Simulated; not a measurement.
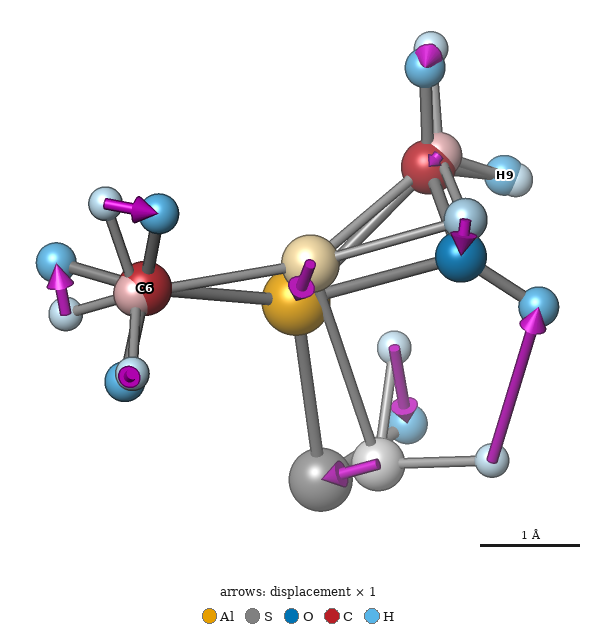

This is a relaxation of C2H7AlOS (started from a transition state, displaced along its imaginary mode). The starting structure is drawn faded, the final one solid; purple arrows show the displacements, at their true length. The two geometries are superimposed by the best rigid fit.

A ball-and-stick model, seen at a tilt.

Computed with RKS PBE0-D4/def2-TZVP. Set-up: force threshold 0.005 eV/Å; at most 200 steps.

> What did the optimiser do to the structure, and how much energy did it gain?

After 32 accepted moves (36 points after the start) the energy has fallen by 1.656 eV. The largest force component goes from 2.1 to 0.0029 eV/Å. The line search rejected the trial steps at points 4, 20, 30, 32 of the run, counted from 0. The atom that moves furthest after the best rigid fit is an H atom (1.93 Å). By element the largest moves are H 1.93 Å, S 0.67 Å, Al 0.64 Å, O 0.39 Å, C 0.16 Å. Among the contacts that change: H–S 1.347 → 3.463 Å, H–O 2.792 → 0.962 Å, Al–S 2.596 → 2.214 Å, Al–O 1.731 → 1.976 Å. New bonds form, among them: H–O (2.79 → 0.96 Å). Bonds break, among them: H–S (1.35 → 3.46 Å). Bond angles that change, for instance: Al–S–H 60.3° → 94.2°, O–Al–C 139.5° → 112.2°, C–Al–C 152.0° → 125.5°.

Cost: the PBE0-D4/def2-TZVP run behind this (12 atoms in its input) took 72 s (wall time) on 8 threads of Arm Neoverse V2. The command was `dft run in.yaml --threads 8 --pin off --events-out ev --progress --plain --max-ram 19148MiB`. The host was shared, so the time is rough. The program was a development build.
